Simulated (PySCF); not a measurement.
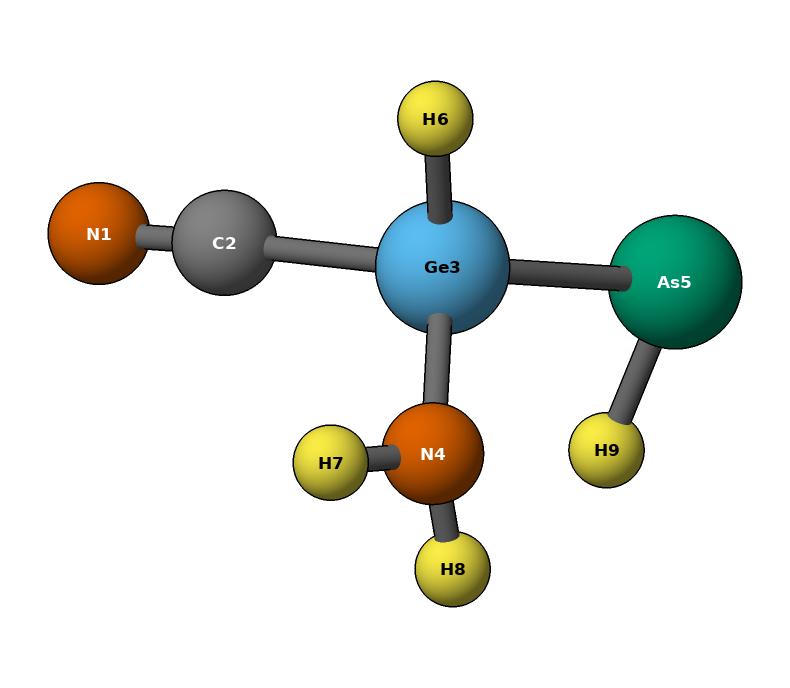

The questions are on Mulliken spin populations. Charge 0, doublet. Computed geometry: GFN2-xTB optimisation. No frequency run is at hand to confirm it as a minimum. Properties computed with UKS B3LYP, def2-TZVP-core on As Ge, pcH-1 on C H N, non-relativistic (PySCF 2.14.0).

List the Mulliken spin populations.

| atom | value (e) |
| --- | --- |
| N1 | 0.01 |
| C2 | 0.01 |
| Ge3 | −0.01 |
| N4 | 0.01 |
| As5 | 1.02 |
| H6 | 0.00 |
| H7 | 0.00 |
| H8 | 0.00 |
| H9 | −0.03 |

Mulliken values depend strongly on the basis set. The geometry is semi-empirical. Around As, Ge such bond lengths and angles can be off by a tenth of an ångström or more and by several degrees, and values that hang on the shape move with them.

Cost: the PySCF run behind this (9 atoms in its input) took 4 min of wall time on one thread of Arm Neoverse V2, with a peak memory of 1.4 GiB. The host was shared with other jobs.
